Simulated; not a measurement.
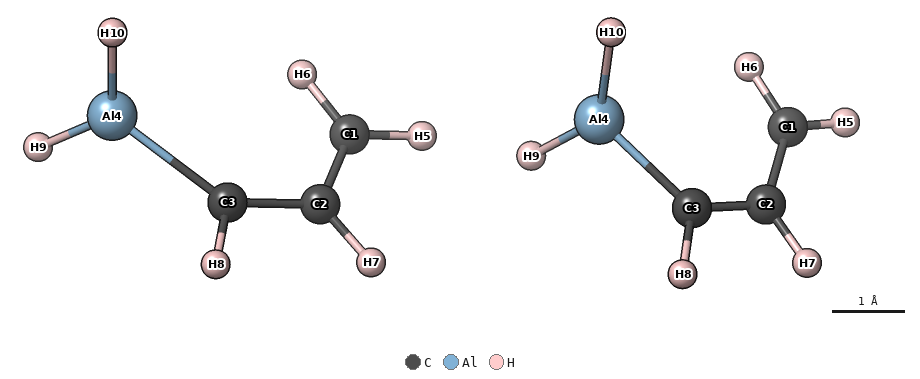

Two geometries of C$_{3}$H$_{6}$Al (charge +1), drawn at one scale. One is the start of a relaxation, the other its converged end. Style: ball-and-stick. Shown from a free direction.

Method: RKS PBE-D4/def2-SVP. (force threshold 0.03 eV/Å; at most 250 steps)

Which of the two is the end point?

The left one is the relaxed one. After 8 geometry steps the energy has fallen by 4.898 eV. Largest force component: 20 eV/Å at the start, 0.016 eV/Å at the end. The largest move after the best rigid fit is that of H5, 0.56 Å. Largest moves by element: H 0.56 Å, Al 0.40 Å, C 0.33 Å. Near-neighbour distances that change, for instance: C1–Al4 2.867 → 3.581 Å, C2–C3 1.153 → 1.413 Å, C3–Al4 1.809 → 2.014 Å, C1–H5 0.902 → 1.104 Å. Bond angles that change, for instance: C2–C3–Al4 122.4° → 135.4°, C1–C2–H7 131.2° → 118.3°, H5–C1–H6 104.1° → 116.6°. The run took about 26 core-seconds on a shared host.

Hardware used: 2 threads of Intel Xeon at 2.3 GHz. The machine was shared, and the program was a development build.
